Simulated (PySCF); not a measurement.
# C3H2N2O3: spin–spin coupling calculation

C3H2N2O3, computed with PBE0/6-31G indirect spin-spin coupling, non-relativistic, gas phase (PySCF 2.14.0).

The geometry comes from this level: GFN2-xTB. Figures and captions count atoms from 1; the log counts them from 0 in places.

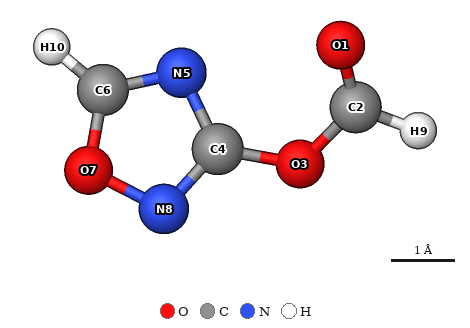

Fig. 1: The structure (ball-and-stick view, seen on its broad side; atoms are numbered from 1 in the order of the input). Bond lengths as drawn: C–H 1.07 to 1.10 Å, C–N 1.29 to 1.36 Å, C–O 1.18 to 1.35 Å and N–O 1.35 Å.

**The input**
```
{"job": {"kind": "j", "xc": "PBE0", "basis": "6-31G"}, "charge": 0, "multiplicity": 1}
O      1.778984     1.042916     1.180394
C      2.092655     0.482772     0.185317
O      1.305850    -0.285834    -0.600415
C     -0.008267    -0.379740    -0.348853
N     -0.790546     0.651398     0.077100
C     -1.961192     0.106046     0.123501
O     -1.953469    -1.169170    -0.244885
N     -0.675394    -1.485859    -0.550601
H      3.099111     0.467645    -0.260554
H     -2.878848     0.574478     0.416468
```

The first line tells a small driver script what to run in PySCF; the rest is the geometry in Å.

Launch command:
```bash
OMP_NUM_THREADS=1 python <driver script> task.json out
```

**Output**
```
coarse grid: 9880 points
cycle   1  E = -449.8014337637  dE =  2.239e+00  |g| = 9.499e-01  |ddm| = 3.894e+00
cycle   2  E = -449.2534714845  dE =  5.480e-01  |g| = 1.922e+00  |ddm| = 2.678e+00
cycle   3  E = -449.9886094016  dE = -7.351e-01  |g| = 3.237e-01  |ddm| = 1.881e+00
cycle   4  E = -450.0080285455  dE = -1.942e-02  |g| = 8.158e-02  |ddm| = 3.186e-01
cycle   5  E = -450.0092037245  dE = -1.175e-03  |g| = 1.714e-02  |ddm| = 6.669e-02
cycle   6  E = -450.0092630187  dE = -5.929e-05  |g| = 6.844e-03  |ddm| = 2.161e-02
cycle   7  E = -450.0092732690  dE = -1.025e-05  |g| = 2.631e-03  |ddm| = 9.006e-03
cycle   8  E = -450.0092746770  dE = -1.408e-06  |g| = 5.952e-04  |ddm| = 2.462e-03
final grid: 99976 points
cycle   9  E = -449.9399778229  dE =  2.034e-06  |g| = 1.272e-02  |ddm| = 2.011e-02
cycle  10  E = -449.9399143798  dE =  6.344e-05  |g| = 2.225e-02  |ddm| = 2.480e-02
cycle  11  E = -449.9400083981  dE = -9.402e-05  |g| = 2.552e-03  |ddm| = 1.661e-02
cycle  12  E = -449.9400097388  dE = -1.341e-06  |g| = 4.231e-04  |ddm| = 2.399e-03
cycle  13  E = -449.9400097753  dE = -3.642e-08  |g| = 1.402e-04  |ddm| = 4.887e-04
cycle  14  E = -449.9400097790  dE = -3.724e-09  |g| = 4.712e-05  |ddm| = 1.574e-04
cycle  15  E = -449.9400097795  dE = -5.074e-10  |g| = 1.019e-05  |ddm| = 5.099e-05
```

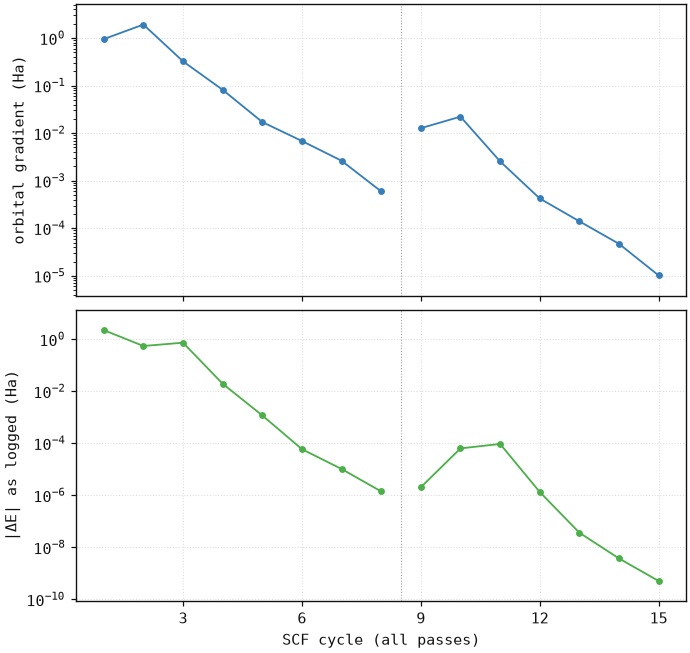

Fig. 2: Convergence of the self-consistent field: orbital gradient and size of the energy change against the SCF cycle. The dotted line marks the change from a coarse to the final integration grid. The first 8 cycles use a coarse grid, the final grid takes over at cycle 9, and the field converges after 15 cycles in all.

```
converged SCF energy = -449.9400097795

Indirect spin-spin couplings (Hz)
  i      j    bonds     total        FC       PSO       DSO        SD
  0 O    1 C    1     21.995     9.174    12.952    -0.131         -
  0 O    3 C    3     -0.082    -0.255     0.193    -0.021         -
  0 O    4 N    4      0.981     0.934     0.054     0.016    -0.023
  0 O    5 C    5     -0.197    -0.222     0.004     0.021         -
  0 O    7 N    4      0.315     0.241     0.091    -0.013    -0.003
  0 O    8 H    2     -3.231    -5.357     1.750     0.375         -
  1 C    2 O    1     34.765    30.357     4.598    -0.191         -
  1 C    3 C    2     -4.522    -4.333    -0.210     0.020         -
  1 C    4 N    3     -0.312    -0.376     0.071    -0.012     0.005
  1 C    5 C    4     -0.518    -0.447     0.006    -0.076         -
  1 C    7 N    3     -0.676    -0.666    -0.104     0.030     0.063
  1 C    8 H    1    238.335   237.122    -0.084     1.297         -
  2 O    3 C    1      7.699     5.177     2.750    -0.227         -
  2 O    4 N    2      0.549     1.026    -0.560     0.002     0.081
  2 O    5 C    3     -0.322    -0.431     0.055     0.054         -
  2 O    7 N    2      8.244     8.239    -0.407     0.004     0.407
  2 O    8 H    2    -47.599   -48.160     0.541     0.020         -
  3 C    4 N    1      0.285    -2.774     3.635    -0.162    -0.413
  3 C    5 C    2     -5.772    -5.681    -0.163     0.071         -
  3 C    6 O    2      2.989     2.356     0.659    -0.026         -
  3 C    7 N    1      1.805    -3.065     6.581    -0.155    -1.556
  3 C    8 H    3     11.736    12.170     0.064    -0.498         -
  3 C    9 H    3     10.529    11.138    -0.029    -0.581         -
  4 N    5 C    1     -2.478    -6.364     5.181    -0.126    -1.170
  4 N    6 O    2     -2.140     0.553    -2.767    -0.006     0.079
  4 N    7 N    2     -2.396    -1.663    -0.445    -0.003    -0.285
  4 N    8 H    4     -0.510    -0.649    -0.002     0.137     0.004
  4 N    9 H    2    -10.145   -10.915     0.589     0.176     0.005
  5 C    6 O    1     38.885    29.886     9.178    -0.179         -
  5 C    7 N    2     -1.793    -2.580     1.770     0.008    -0.991
  5 C    8 H    5      0.316     0.571     0.128    -0.383         -
  5 C    9 H    1    227.772   226.702    -0.140     1.210         -
  6 O    7 N    1    -42.986   -39.316    -3.741     0.077    -0.005
  6 O    9 H    2    -20.295   -21.761     1.296     0.170         -
  7 N    8 H    4     -1.260    -1.401    -0.021     0.136     0.026
  7 N    9 H    3      2.368     1.733     0.334     0.289     0.011
  8 H    9 H    6     -0.992    -0.094     0.431    -1.328         -
```

**Key numbers**

| quantity | value |
| --- | --- |
| outcome | converged |
| total energy | −449.940010 hartree |
| HOMO | −8.73 eV |
| LUMO | −1.42 eV |
| dipole moment | 1.11 D |
| hardware | 1 CPU thread, shared host |
| wall time | 7.9 s |
| peak memory | 0.46 GiB |

Settings chosen away from the usual ones: PBE0/6-31G.

Hardware: one thread of Arm Neoverse V1. The machine was shared with other jobs.
